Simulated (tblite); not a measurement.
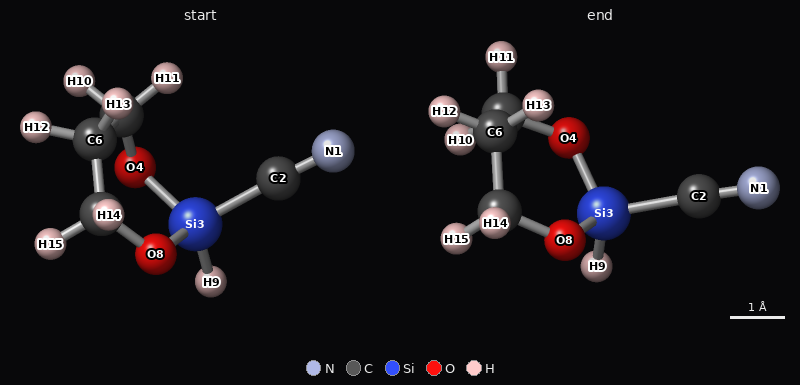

The structure of C$_{4}$H$_{7}$NO$_{2}$Si before (left) and after (right) a relaxation, at one scale.

A ball-and-stick model, seen at a tilt.

These are results of GFN2-xTB geometry optimisation, gas phase in tblite 0.8.0, not measurements. 

### Describe what moved and what it gained.

The largest move after the best rigid fit is that of an H atom, 1.34 Å. Largest moves by element: H 1.34 Å, O 0.92 Å, N 0.84 Å, C 0.53 Å, Si 0.27 Å. Some distances before and after: O–Si 1.727 → 1.627 Å, C–Si 2.889 → 2.983 Å, C–C 1.461 → 1.525 Å, C–Si 1.818 → 1.864 Å. Among the angles between lasting bonds that change: Si–O–C 105.0° → 121.6°, C–C–C 120.8° → 110.9°, C–C–O 119.3° → 112.2°. Among other motions, torsion angles change about C–O by about 90°, C–C by about 75°, O–Si by about 75°. Over 112 geometry steps the energy falls by 1.138 eV. Cost: 1.2 s on 1 thread of Arm Neoverse N1, on a shared host.
